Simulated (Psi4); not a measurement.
**Run report: CH6FNOSi, single-point calculation**

CH6FNOSi, computed with PBE0/aug-cc-pVDZ, RKS (Psi4 1.11).

The geometry comes from this level: PBE0-D4/def2-TZVP.

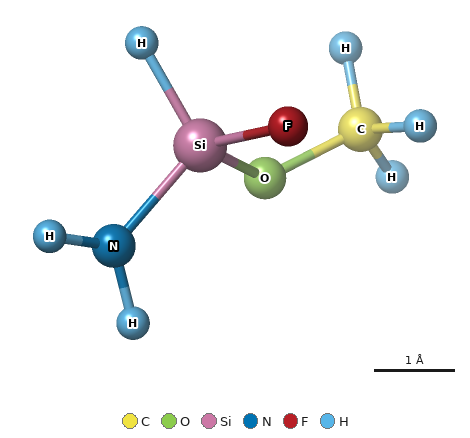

The structure as given in the input (ball-and-stick view, seen at a tilt).

### The input (ch6fnosi.py)
```python
import psi4

psi4.set_memory('1600 MB')
psi4.set_num_threads(1)
psi4.core.set_output_file('run.log', False)

geom = psi4.geometry("""
0 1
C     -1.080800     1.526100    -0.345400
O     -0.479600     0.275700    -0.600100
Si     0.319100    -0.615700     0.500400
N      1.191100    -1.773400    -0.359800
F      1.216200     0.401300     1.356200
H     -0.387500     2.211900     0.150400
H     -1.973300     1.414700     0.279700
H     -1.380700     1.959000    -1.301000
H     -0.545000    -1.279100     1.499200
H      1.538200    -2.611500     0.072700
H      1.647600    -1.566000    -1.231700
symmetry c1
""")

options = {'basis': 'aug-cc-pVDZ', 'reference': 'rks', 'scf_type': 'df', 'orbital_optimizer_package': 'ooo'}
psi4.set_options(options)

energy_value, wavefunction = psi4.energy("PBE0", return_wfn=True)
print(f'PBE0 energy: {energy_value:.10f} Eh')
```

Command:
```bash
python ch6fnosi.py
```

### Output
```
=> Loading Basis Set <=

    Name: AUG-CC-PVDZ
    Role: ORBITAL
    Keyword: BASIS

         ---------------------------------------------------------
                                   SCF
                              RKS Reference
                        1 Threads,   1525 MiB Core
         ---------------------------------------------------------

  ==> Geometry <==

    Molecular point group: c1
    Full point group: C1

    Geometry (in Angstrom), charge = 0, multiplicity = 1:

       Center              X                  Y                   Z               Mass
    ------------   -----------------  -----------------  -----------------  -----------------
         C           -1.364552961208     1.647983243532    -0.560604415776    12.000000000000
         O           -0.763352961208     0.397583243532    -0.815304415776    15.994914619570
         SI           0.035347038792    -0.493816756468     0.285195584224    27.976926534650
         N            0.907347038792    -1.651516756468    -0.575004415776    14.003074004430
         F            0.932447038792     0.523183243532     1.140995584224    18.998403162730
         H           -0.671252961208     2.333783243532    -0.064804415776     1.007825032230
         H           -2.257052961208     1.536583243532     0.064495584224     1.007825032230
         H           -1.664452961208     2.080883243532    -1.516204415776     1.007825032230
         H           -0.828752961208    -1.157216756468     1.283995584224     1.007825032230
         H            1.254447038792    -2.489616756468    -0.142504415776     1.007825032230
         H            1.363847038792    -1.444116756468    -1.446904415776     1.007825032230

  Running in c1 symmetry.

  Rotational constants: A =      0.21214  B =      0.10276  C =      0.07666 [cm^-1]
  Rotational constants: A =   6359.86930  B =   3080.68994  C =   2298.25016 [MHz]
  Nuclear repulsion =  258.798890651350291

  Charge       = 0
  Multiplicity = 1
  Electrons    = 50
  Nalpha       = 25
  Nbeta        = 25

  ==> Algorithm <==

  SCF Algorithm Type is DF.
  DIIS enabled.
  MOM disabled.
  Fractional occupation disabled.
  Guess Type is SAD.
  Energy threshold   = 1.00e-06
  Density threshold  = 1.00e-06
  Integral threshold = 1.00e-12

  ==> Primary Basis <==

  Basis Set: AUG-CC-PVDZ
    Blend: AUG-CC-PVDZ
    Number of shells: 77
    Number of basis functions: 173
    Number of Cartesian functions: 183
    Spherical Harmonics?: true
    Max angular momentum: 2

  ==> DFT Potential <==

   => LibXC <=

    Version 7.1.2

   => Composite Functional: PBE0 <=

    PBE0 Hyb-GGA Exchange-Correlation Functional

    Deriv               =              1
    GGA                 =           TRUE
    Meta                =          FALSE

    Exchange Hybrid     =           TRUE
    MP2 Hybrid          =          FALSE

   => Exchange Functionals <=

    0.7500   Perdew, Burke & Ernzerhof

   => Exact (HF) Exchange <=

    0.2500               HF

   => Correlation Functionals <=

    1.0000   Perdew, Burke & Ernzerhof

   => LibXC Density Thresholds  <==

    XC_HYB_GGA_XC_PBEH:  1.00E-15

   => Molecular Quadrature <=

    Radial Scheme          =       TREUTLER
    Pruning Scheme         =           NONE
    Nuclear Scheme         =       TREUTLER

    Blocking Scheme        =         OCTREE
    BS radius alpha        =              1
    Pruning alpha          =              1
    Radial Points          =             75
    Spherical Points       =            302
    Total Points           =         238264
    Total Blocks           =           1816
    Max Points             =            256
    Max Functions          =            173
    Weights Tolerance      =       1.00E-15

   => Loading Basis Set <=

    Name: (AUG-CC-PVDZ AUX)
    Role: JKFIT
    Keyword: DF_BASIS_SCF

  ==> Integral Setup <==

  DFHelper Memory: AOs need 0.156 GiB; user supplied 0.156 GiB.
  SCF_SUBTYPE=INCORE selected. In-core MEM_DF algorithm will be used.
  Using in-core AOs.

  ==> MemDFJK: Density-Fitted J/K Matrices <==

    J tasked:                   Yes
    K tasked:                   Yes
    wK tasked:                   No
    Memory [MiB]:               159
    Algorithm:                 Core
    Schwarz Cutoff:           1E-12
    Mask sparsity (%):       0.3675
    Fitting Condition:        1E-10

   => Auxiliary Basis Set <=

  Basis Set: (AUG-CC-PVDZ AUX)
    Blend: AUG-CC-PVDZ-JKFIT
    Number of shells: 224
    Number of basis functions: 664
    Number of Cartesian functions: 764
    Spherical Harmonics?: true
    Max angular momentum: 3

  Cached 50.0% of DFT collocation blocks in 0.512 [GiB].

  Minimum eigenvalue in the overlap matrix is 2.7970502884E-04.
  Reciprocal condition number of the overlap matrix is 2.5041767135E-05.
    Using symmetric orthogonalization.

  ==> Pre-Iterations <==

  SCF Guess: Superposition of Atomic Densities via on-the-fly atomic UHF (no occupation information).

   -------------------------
    Irrep   Nso     Nmo
   -------------------------
     A        173     173
   -------------------------
    Total     173     173
   -------------------------

  ==> Iterations <==

                           Total Energy        Delta E     RMS |[F,P]|

   @DF-RKS iter SAD:  -560.05037233332848   -5.60050e+02   0.00000e+00
   @DF-RKS iter   1:  -560.30779565999831   -5.60308e+02   6.01552e-03 ADIIS+DIIS
   @DF-RKS iter   2:  -560.30779565999831    0.00000e+00   8.13456e-03 EDIIS+DIIS
   @DF-RKS iter   3:  -560.75828940501674   -4.50494e-01   9.52536e-04 EDIIS+DIIS
   @DF-RKS iter   4:  -560.76634905291610   -8.05965e-03   5.35790e-04 ADIIS+DIIS
   @DF-RKS iter   5:  -560.76939540234844   -3.04635e-03   1.11108e-04 ADIIS+DIIS
   @DF-RKS iter   6:  -560.76953034450355   -1.34942e-04   3.52735e-05 DIIS
   @DF-RKS iter   7:  -560.76954649039590   -1.61459e-05   6.70716e-06 DIIS
   @DF-RKS iter   8:  -560.76954692570109   -4.35305e-07   3.88616e-06 DIIS
   @DF-RKS iter   9:  -560.76954708801611   -1.62315e-07   1.79938e-06 DIIS
   @DF-RKS iter  10:  -560.76954712499889   -3.69828e-08   2.45121e-07 Converged
  Energy and wave function converged.

  ==> Post-Iterations <==

   Electrons on quadrature grid:
      Ntotal   =   50.0000857906 ; deviation = 8.579e-05

    Orbital Energies [Eh]
    ---------------------

    Doubly Occupied:

       1A    -66.330541     2A    -24.769612     3A    -19.227562
       4A    -14.384180     5A    -10.281631     6A     -5.390661
       7A     -3.726794     8A     -3.725128     9A     -3.723483
      10A     -1.211810    11A     -1.055190    12A     -0.887726
      13A     -0.715797    14A     -0.575199    15A     -0.526794
      16A     -0.499359    17A     -0.492779    18A     -0.475965
      19A     -0.450215    20A     -0.447515    21A     -0.428240
      22A     -0.377138    23A     -0.333592    24A     -0.310690
      25A     -0.292382

    Virtual:

      26A     -0.003478    27A      0.006136    28A      0.021965
      29A      0.026146    30A      0.036647    31A      0.045005
      32A      0.050964    33A      0.052677    34A      0.061889
      35A      0.073069    36A      0.097998    37A      0.105321
      38A      0.109672    39A      0.111589    40A      0.119427
      41A      0.130262    42A      0.133382    43A      0.138810
      44A      0.146847    45A      0.148620    46A      0.153473
      47A      0.162955    48A      0.179056    49A      0.187749
      50A      0.201156    51A      0.210388    52A      0.222024
      53A      0.234532    54A      0.241641    55A      0.254905
      56A      0.270729    57A      0.279696    58A      0.281106
      59A      0.313120    60A      0.317816    61A      0.324767
      62A      0.328790    63A      0.338839    64A      0.351075
      65A      0.353406    66A      0.362722    67A      0.376782
      68A      0.390058    69A      0.405541    70A      0.413545
      71A      0.417027    72A      0.430794    73A      0.447112
      74A      0.450948    75A      0.458686    76A      0.483716
      77A      0.492973    78A      0.505304    79A      0.518368
      80A      0.520188    81A      0.525189    82A      0.543703
      83A      0.552914    84A      0.557674    85A      0.575985
      86A      0.581604    87A      0.594232    88A      0.608499
      89A      0.626377    90A      0.630498    91A      0.648142
      92A      0.667678    93A      0.681378    94A      0.702358
      95A      0.725883    96A      0.734174    97A      0.779065
      98A      0.795189    99A      0.826348   100A      0.838392
     101A      0.852371   102A      0.872779   103A      0.906917
     104A      0.916214   105A      0.940675   106A      0.994375
     107A      1.041967   108A      1.048969   109A      1.095938
     110A      1.132041   111A      1.175649   112A      1.181500
     113A      1.198360   114A      1.216266   115A      1.247208
     116A      1.252650   117A      1.310560   118A      1.358206
     119A      1.392827   120A      1.400218   121A      1.410610
     122A      1.434722   123A      1.500499   124A      1.542807
     125A      1.558147   126A      1.571889   127A      1.599950
     128A      1.644694   129A      1.676067   130A      1.708773
     131A      1.738993   132A      1.758992   133A      1.794360
     134A      1.822149   135A      1.882054   136A      1.897013
     137A      1.918715   138A      1.937415   139A      1.967362
     140A      1.974136   141A      1.991924   142A      2.017499
     143A      2.033702   144A      2.057355   145A      2.089261
     146A      2.102523   147A      2.160668   148A      2.193927
     149A      2.212364   150A      2.272396   151A      2.298502
     152A      2.378421   153A      2.434331   154A      2.455933
     155A      2.466551   156A      2.552524   157A      2.629696
     158A      2.675033   159A      2.695756   160A      2.869029
     161A      2.921595   162A      3.049583   163A      3.177555
     164A      3.398939   165A      3.410999   166A      3.478191
     167A      3.610052   168A      3.674817   169A      4.535751
     170A      4.564201   171A      4.642270   172A      4.659623
     173A      4.698434

    Final Occupation by Irrep:
              A
    DOCC [    25 ]
    NA   [    25 ]
    NB   [    25 ]

  @DF-RKS Final Energy:  -560.76954712499980

   => Energetics <=

    Nuclear Repulsion Energy =            258.7988906513502911
    One-Electron Energy =               -1288.6132245027583849
    Two-Electron Energy =                 510.1675905569436509
    DFT Exchange-Correlation Energy =     -41.1228038305354033
    Empirical Dispersion Energy =           0.0000000000000000
    VV10 Nonlocal Energy =                  0.0000000000000000
    Total Energy =                       -560.7695471249998036

Computation Completed

Properties will be evaluated at   0.000000,   0.000000,   0.000000 [a0]

Properties computed using the SCF density matrix

 Multipole Moments:

 ------------------------------------------------------------------------------------
     Multipole            Electronic (a.u.)      Nuclear  (a.u.)        Total (a.u.)
 ------------------------------------------------------------------------------------

 L = 1.  Multiply by 2.5417464519 to convert [e a0] to [Debye]
 Dipole X            :          3.4907154           -3.5130917           -0.0223763
 Dipole Y            :         -0.5288343            0.3088987           -0.2199356
 Dipole Z            :          2.5371314           -2.7803933           -0.2432619
 Magnitude           :                                                    0.3287076

 ------------------------------------------------------------------------------------

	total time  =         18 seconds =       0.30 minutes
```

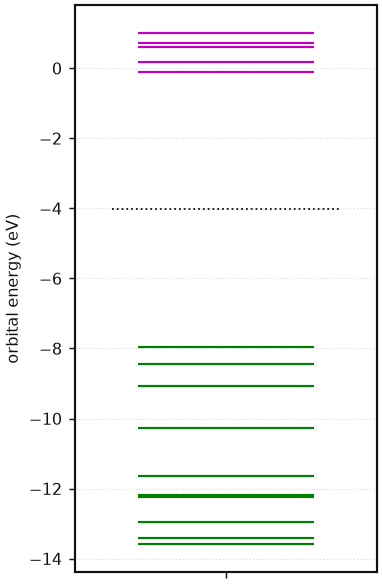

Orbital energies near the frontier; the dotted line parts filled from empty levels, and levels within 0.02 eV of each other stand side by side. Highest filled −7.96 eV, lowest empty −0.09 eV, 7.87 eV apart.

### Summary

- outcome: converged
- total energy: −560.769547 hartree
- basis functions: 173
- HOMO: −7.96 eV
- LUMO: −0.09 eV
- dipole moment: 0.84 D
- hardware: 1 thread of Intel Xeon (Granite Rapids), 64 GiB of memory available, shared host
- wall time: 19 s
- peak memory: 0.92 GiB
